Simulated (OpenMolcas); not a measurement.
# Run report: SnH3OF, excited-state calculation (part 1 of 2)

System: SnH3OF, SMILES [OH][SnH2][F].
Method: MC-PDFT (ftPBE)/ANO-RCC-VDZP, DKH2 (OpenMolcas 26.06).

The geometry comes from this level: PBE0-D4/def2-TZVP.

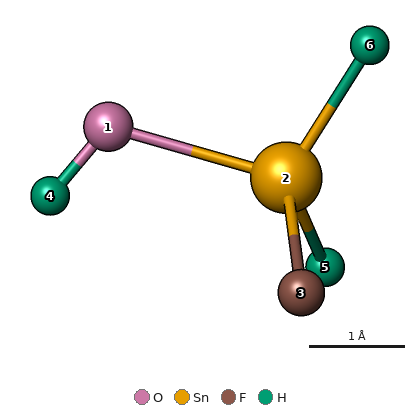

**Figure 1.** The structure (ball-and-stick view, seen on its broad side; atoms are numbered from 1 in the order of the input). Sticks mark near contacts. Bond lengths as drawn: F–Sn 1.92 Å, H–O 0.96 Å, H–Sn 1.69 to 1.70 Å and O–Sn 1.95 Å.

### Summary

```csv
quantity,value
outcome,converged
total energy,−6352.335846 hartree
basis functions,86
dipole moment,3.03 debye
hardware,"1 thread of AMD EPYC (Zen 3), 192 GiB of memory available, shared host"
wall time,24 s
peak memory,0.37 GiB
```

### The input
```
&GATEWAY
Coord
6
angstrom
O       -1.414400      -0.333000      -0.425000
Sn       0.302300       0.255900       0.283700
F        1.409100      -1.315100       0.302100
H       -1.368600      -0.685700      -1.316700
H        1.096100       1.317100      -0.782100
H        0.017500       0.696700       1.891900
Basis=ANO-RCC-VDZP
Group=NoSym
RICD
&SEWARD
GridInput
Grid=UltraFine
End of Grid
&RASSCF
FileOrb=$CurrDir/step2.RasOrb
Spin=1
Nactel=4 0 0
Inactive=33
Ras2=4
CIRoot=2 2 1
OrbListing=Nothing
OrbAppear=Compact
&MCPDFT
KSDFT=FT:PBE
```

Launched with:
```bash
export MOLCAS_MEM=1860
pymolcas step11.input > step11.log
```

### The program's output
```
--- Start Module: gateway ---

                                              &GATEWAY

                       available to each process: 1.9 GB of memory, 1 thread

++    Symmetry information:
      ---------------------

                    Character Table for C1

                             E
                    a        1  x, y, xy, Rz, z, xz, Ry, yz, Rx, I
--

++    Basis set information:
      ----------------------

      Basis set label: O.ANO-RCC...3S2P1D.

      Electronic valence basis set:
      ------------------
      Associated Effective Charge   8.000000 au
      Associated Actual Charge      8.000000 au
      Nuclear Model: Point charge

      Shell  nPrim  nBasis  Cartesian Spherical Contaminant
         s      14       3        X
         p       9       2        X
         d       4       1                 X

      Basis set label: SN.ANO-RCC...6S5P3D1F.

      Electronic valence basis set:
      ------------------
      Associated Effective Charge  50.000000 au
      Associated Actual Charge     50.000000 au
      Nuclear Model: Point charge

      Shell  nPrim  nBasis  Cartesian Spherical Contaminant
         s      22       6        X
         p      19       5        X
         d      13       3                 X
         f       5       1                 X

      Basis set label: F.ANO-RCC...3S2P1D.

      Electronic valence basis set:
      ------------------
      Associated Effective Charge   9.000000 au
      Associated Actual Charge      9.000000 au
      Nuclear Model: Point charge

      Shell  nPrim  nBasis  Cartesian Spherical Contaminant
         s      14       3        X
         p       9       2        X
         d       4       1                 X

      Basis set label: H.ANO-RCC...2S1P.

      Electronic valence basis set:
      ------------------
      Associated Effective Charge   1.000000 au
      Associated Actual Charge      1.000000 au
      Nuclear Model: Point charge

      Shell  nPrim  nBasis  Cartesian Spherical Contaminant
         s       8       2        X
         p       4       1        X
--

++    Molecular structure info:
      -------------------------

                    ************************************************
                    **** Cartesian Coordinates / bohr, angstrom ****
                    ************************************************

     Center  Label                x              y              z                     x              y              z
        1      O1              -2.672829      -0.629279      -0.803134             -1.414400      -0.333000      -0.425000
        2      SN2              0.571264       0.483581       0.536115              0.302300       0.255900       0.283700
        3      F3               2.662813      -2.485179       0.570886              1.409100      -1.315100       0.302100
        4      H4              -2.586279      -1.295785      -2.488202             -1.368600      -0.685700      -1.316700
        5      H5               2.071329       2.488958      -1.477955              1.096100       1.317100      -0.782100
        6      H6               0.033070       1.316572       3.575173              0.017500       0.696700       1.891900

                    ***************************************
                    *    InterNuclear Distances / bohr    *
                    ***************************************

               1 O1            2 SN2           3 F3            4 H4            5 H5            6 H6
    1 O1       0.000000
    2 SN2      3.681872        0.000000
    3 F3       5.813894        3.631710        0.000000
    4 H4       1.814161        4.720458        6.190771        0.000000
    5 H5       5.717151        3.213753        5.411991        6.085901        0.000000
    6 H6       5.502526        3.196779        5.513129        7.102811        5.573427        0.000000

                    *******************************************
                    *    InterNuclear Distances / angstrom    *
                    *******************************************

               1 O1            2 SN2           3 F3            4 H4            5 H5            6 H6
    1 O1       0.000000
    2 SN2      1.948363        0.000000
    3 F3       3.076580        1.921818        0.000000
    4 H4       0.960012        2.497959        3.276015        0.000000
    5 H5       3.025386        1.700645        2.863902        3.220520        0.000000
    6 H6       2.911811        1.691663        2.917422        3.758646        2.949330        0.000000
--

            Nuclear Potential Energy            299.22080792 au

--- Stop Module: gateway /rc=_RC_ALL_IS_WELL_ ---
--- Module gateway spent 9 seconds ---

--- Start Module: seward ---

                                              &SEWARD

                       available to each process: 1.9 GB of memory, 1 thread

               SEWARD will generate:
                  Multipole Moment integrals up to order  2
                  Kinetic Energy integrals
                  Nuclear Attraction integrals (point charge)
                  One-Electron Hamiltonian integrals
                  Velocity integrals
                  Relativistic Douglas-Kroll-Hess integrals:
                    - Parametrization         : EXP
                    - DKH order of Hamiltonian: 2
                    - DKH order of Properties : 0
                         - multipole moment operators
                         - electric potential operators
                         - contact operators
                  Orbital angular momentum around (  0.4803   0.0205   0.3919 )
                  Velocity quadrupole around (  0.4803   0.0205   0.3919 )
                  Atomic mean-field integrals
                  RI decomposed two-electron repulsion integrals stored Cholesky style
                   - acCD auxiliary basis
                   - CD Threshold:   1.00E-04

                   Integrals are discarded if absolute value <: 1.00E-14
                   Integral cutoff threshold is set to       <: 1.00E-16

            Nuclear Potential Energy            299.22080792 au

      Basis set specifications :
      Symmetry species         a
      Basis functions           86

--- Stop Module: seward /rc=_RC_ALL_IS_WELL_ ---
--- Module seward spent 4 seconds ---

--- Start Module: rasscf ---

                                              &RASSCF

                       available to each process: 1.9 GB of memory, 1 thread

      Header of the ONEINT file:
      --------------------------

      OrdInt status: non-squared

      Cartesian coordinates in angstrom:
      -----------------------------------------------------
      No.  Label        X            Y            Z
      -----------------------------------------------------
       1   O1        -1.41440000  -0.33300000  -0.42500000
       2   SN2        0.30230000   0.25590000   0.28370000
       3   F3         1.40910000  -1.31510000   0.30210000
       4   H4        -1.36860000  -0.68570000  -1.31670000
       5   H5         1.09610000   1.31710000  -0.78210000
       6   H6         0.01750000   0.69670000   1.89190000
      -----------------------------------------------------
      Nuclear repulsion energy =  299.22080792

++    Wave function specifications:
      -----------------------------

      Number of closed shell electrons          66
      Number of electrons in active shells       4
      Max number of holes in RAS1 space          0
      Max nr of electrons in RAS3 space          0
      Number of inactive orbitals               33
      Number of active orbitals                  4
      Number of secondary orbitals              49
      Spin quantum number                      0.0
      State symmetry                             1
--

++    Orbital specifications:
      -----------------------

      Symmetry species                           1
                                                 a
      Frozen orbitals                            0
      Inactive orbitals                         33
      Active orbitals                            4
      RAS1 orbitals                              0
      RAS2 orbitals                              4
      RAS3 orbitals                              0
      Secondary orbitals                        49
      Deleted orbitals                           0
      Number of basis functions                 86
--

++    CI expansion specifications:
      ----------------------------

      Number of CSFs                            20
      Number of spin combinations               21
      Number of determinants                    36
      Number of root(s) required                 2
      Root chosen for geometry opt.              2
      CI roots used                              1     2
      weights                                0.500 0.500
      highest root included in the CI            2
      max. size of the explicit Hamiltonian     20
--

++    Optimization specifications:
      ----------------------------

      RASSCF algorithm: LK RI/DF
      Maximum number of macro iterations       200
      Maximum number of SX iterations          100
      Threshold for RASSCF energy            1.000E-08
      Threshold for max MO rotation          1.000E-01
      Threshold for max BLB element          1.000E-04
      Level shift parameter                  5.000E-01
      Make Quasi-Newton update
--

      The MO-coefficients are taken from the file:
      step2.RasOrb
      Title: RASSCF average (pseudo-natural) orbitals

      Total molecular charge    0.00

      ************************************************************************************************************************
      *                                            Wave function control section                                             *
      ************************************************************************************************************************

                                         RASSCF iterations: Energy and convergence statistics
                                         ----------------------------------------------------

          iter iter root      energy       change     param      element    value   shift minimum  type update hh:mm:ss
 Nr of preliminary CI iterations:   1
      Total energies have been shifted. Add                -6000.00 au
        1   1    4    0  -348.61810311    0.00E+00  -6.00E-05   33  45 1  7.09E-06   0.20   0.00    SX    NO    0:00:00
        2   1    4    0  -348.61810311   -1.67E-09   3.05E-05   28  34 1  3.87E-06   0.20   0.00    SX    NO    0:00:00
        3   1    4    0  -348.61810311   -5.89E-10   2.18E-05   36  39 1 -3.11E-06   0.20   0.00    SX    NO    0:00:00
        4   1    4    0  -348.61810311   -3.35E-10  -1.67E-05   36  39 1 -2.50E-06   0.20   0.00    SX    NO    0:00:00
      Convergence after  4 iterations
        5   1    4    0  -348.61810311   -2.04E-10  -1.67E-05   28  34 1  2.03E-06   0.20   0.00    SX    NO    0:00:00

      ************************************************************************************************************************
                                                      Wave function printout:
                       occupation of active orbitals, and spin coupling of open shells (u,d: Spin up or down)
      ************************************************************************************************************************

      Note: transformation to natural orbitals
      has been made, which may change the order of the CSFs.

      printout of CI-coefficients larger than  0.05 for root  1
      energy=   -6348.751400
      conf/sym  1111     Coeff  Weight
             1  2200  -0.98099 0.96235
             2  2ud0   0.09942 0.00988
             5  u20d   0.09688 0.00938
             6  2020   0.06361 0.00405
            10  udud   0.05857 0.00343
            14  0202   0.08159 0.00666
            15  uudd   0.06124 0.00375

      printout of CI-coefficients larger than  0.05 for root  2
      energy=   -6348.484806
      conf/sym  1111     Coeff  Weight
             4  u2d0   0.98613 0.97246
             9  ud20   0.11959 0.01430
            13  02ud   0.11362 0.01291

      Natural orbitals and occupation numbers for root  1
      sym 1:   1.975893   1.981605   0.018696   0.023806

      Natural orbitals and occupation numbers for root  2
      sym 1:   0.985520   1.999371   1.014544   0.000565

      ************************************************************************************************************************
      *                                                    Final results                                                     *
      ************************************************************************************************************************

++    Final optimization conditions:
      ------------------------------

      Average CI energy                           -6348.61810311
      RASSCF energy for state  2                  -6348.48480637
      Super-CI energy                                -0.00000000
      RASSCF energy change                           -0.00000000
      Max change in MO coefficients              -2.629E-05
      Max non-diagonal density matrix element    -1.669E-05
      Maximum BLB matrix element                  2.032E-06
      (orbital pair  28,  34 in symmetry   1)
      Norm of electronic gradient            1.206E-01
--

      Final state energy(ies):
      ------------------------

::    RASSCF root number  1 Total energy:  -6348.75139985
::    RASSCF root number  2 Total energy:  -6348.48480637
      Von Neumann Entropy (Root   1) =  0.16960

      Mulliken population analysis for root number:  1
      -----------------------------------------------

++    Molecular charges:
      ------------------

      Mulliken charges per centre
      ---------------------------

                O1      SN2     F3      H4      H5      H6
      Total    8.6679 48.3987  9.7014  0.8592  1.1927  1.1801
```
